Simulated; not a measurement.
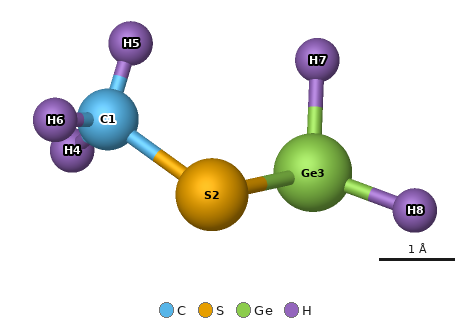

*The structure (ball-and-stick view, seen at a tilt; atoms are numbered from 1 in the order of the input). Sticks mark near contacts.*

**CH₅GeS: single-point calculation**

CH₅GeS, multiplicity 4, SMILES C[S][GeH2], set up with UKS SPW92/LANL2DZ.

The geometry comes from this level: PBE0-D4/def2-TZVP.

The input
```yaml
crystal:
  periodic: [false, false, false]
  atoms:
    - {symbol: C, position_ang: [-0.638755, 1.117072, -0.402116]}
    - {symbol: S, position_ang: [-0.851676, -0.165660, 0.859555]}
    - {symbol: Ge, position_ang: [0.635302, -1.648882, 0.181677]}
    - {symbol: H, position_ang: [-0.953794, 0.758653, -1.381499]}
    - {symbol: H, position_ang: [0.395589, 1.457808, -0.444751]}
    - {symbol: H, position_ang: [-1.275792, 1.952154, -0.111131]}
    - {symbol: H, position_ang: [1.964601, -0.906342, -0.127144]}
    - {symbol: H, position_ang: [0.816726, -2.622005, 1.369510]}
basis:
  gaussian: {orbitals: LANL2DZ, fitting: {mean_field: cc-pVTZ-jkfit}}
magnetization: {spin_polarized: true, initial_magnetization: 3}
hamiltonian: {xc: {name: SPW92}}
output: {forces: true}
```

Launch command:
```bash
dft run in.yaml --threads 4 --pin off --events-out ev --progress --plain --max-ram 10444MiB
```

Output
```
Error: [file] can't be read: No such file or directory (os error 2)
```

Outcome

| quantity | value |
| --- | --- |
| outcome | refused by the program |
| hardware | 4 threads of Arm Neoverse V2, 23 GiB of memory available, shared host |

Diagnosis

The input was spoiled on purpose: basis. The program refused the input: “[file] can't be read: No such file or directory (os error 2)”

Time and hardware: the run behind this (8 atoms in its input) lasted 0.05 s of wall time on 4 threads of Arm Neoverse V2. The machine was shared, and the program was a development build.
